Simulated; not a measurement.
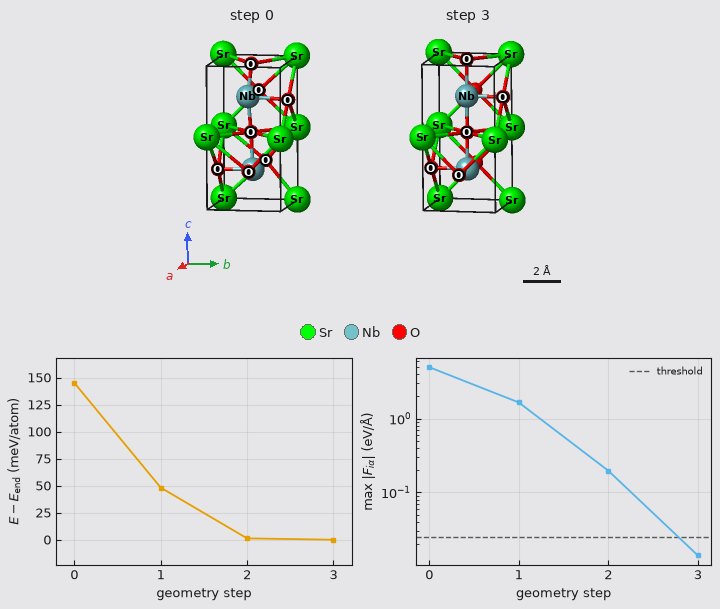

First and last geometry of a relaxation of a crystal of SrNbO3 (a generated structure, set up in P1) (coarse preliminary run), with the history of the run. Style: ball-and-stick. Shown: the cell of the calculation, slightly off an axis.

All numbers below come from an electronic-structure code, DFT PBE, scalar-relativistic, plane waves, PAW.

Input file:
```yaml
crystal:
  lattice:
    - [4.0567332001, -0.0136302774, 0.035801054]
    - [-0.0136302774, 4.1334257453, 0.0292048929]
    - [0.0716021079, 0.0584097857, 7.9983206016]
  atoms:
    - { symbol: Sr, position: [0.0182463638, 0.0001064992, 0.0037202045] }
    - { symbol: Sr, position: [0.0077155482, 0.0017769483, 0.5054172606] }
    - { symbol: Nb, position: [0.5264342853, 0.5140909068, 0.2496909699] }
    - { symbol: Nb, position: [0.5174731956, 0.4503581561, 0.7539985999] }
    - { symbol: O, position: [0.4969764804, 0.0352606899, 0.2423037813] }
    - { symbol: O, position: [0.4849959161, -0.011776266, 0.7351663733] }
    - { symbol: O, position: [0.4782926037, 0.4809418109, 0.5040274747] }
    - { symbol: O, position: [0.4558533952, 0.484238276, 0.9779114502] }
    - { symbol: O, position: [0.9903572989, 0.5635256936, 0.2703154112] }
    - { symbol: O, position: [1.0236549127, 0.4814772852, 0.7574484745] }
basis:
  ecutwfc: 420
kpoints:
  mp_grid: { grid: [6, 6, 4] }
hamiltonian:
  xc: pbe
scf:
  occupations: { method: gaussian, width: 0.2 }
  lower_state_search: "off"
output:
  forces: true
  stress: true
  eigenvalues: true
relax:
  adjacent_minimum: "off"
  f_tol: 0.025
  max_steps: 60
  cell: { stress_tol: 0.25 }
```

Command:
```bash
dft run input.yaml --threads 1 --pin off --max-ram 2560MiB --backend cpu --events-out ev --progress --plain --runs-dir out
```

Question: What do the curves and the structures tell?

Answer: The run was cut off at its time limit before the relaxation converged, so the last structure is only a point on the way. Over 3 geometry steps the energy falls by 145 meV per atom. The largest force component goes from 5 to 0.014 eV/Å. Pressure: 4.43 GPa at the start and 0.05 GPa at the end. The atom that moves furthest relative to the cell is O9 (0.31 Å roughly along [0 −3 −1]). Largest moves by element: O 0.31 Å, Nb 0.22 Å, Sr 0.08 Å. Cell: a 4.057 → 4.068 Å (+0.3 %), b 4.134 → 4.064 Å (−1.7 %), c 7.999 → 8.106 Å (+1.3 %), α 89.2° → 90.0°, β 89.0° → 89.9°, γ 90.4° → 90.0°. Volume −0.1 %. Some distances before and after: Sr1–O9 3.181 → 2.872 Å, Sr1–O8 3.124 → 2.867 Å, Sr2–O9 2.631 → 2.871 Å, Nb4–O8 1.812 → 2.026 Å. Among the angles between lasting bonds that change: Nb3–O8–Nb4 164.5° → 179.8°, O7–Nb3–O8 165.3° → 179.9°, O8–Nb3–O9 103.8° → 90.0°. Within 0.06 Å the space group is P1 at the start and Pm-3m at the end; at a tighter tolerance small leftover displacements or strains of the cell lower it.

```tsv
step	E − E(0), meV/atom	largest force component, eV/Å	pressure, GPa	volume, Å³/atom
0	0.00	4.9782	4.43	13.410
1	-96.90	1.6570	-1.48	13.687
2	-143.84	0.1972	2.38	13.231
3	-145.11	0.0140	0.05	13.399
```

The PBE cell relaxation behind this (10 atoms in its input) was stopped at its time limit after 5.6 min of wall time on one thread of Arm Neoverse V1, with a peak memory of 0.61 GiB. The host was shared with other jobs. The program was a development build.
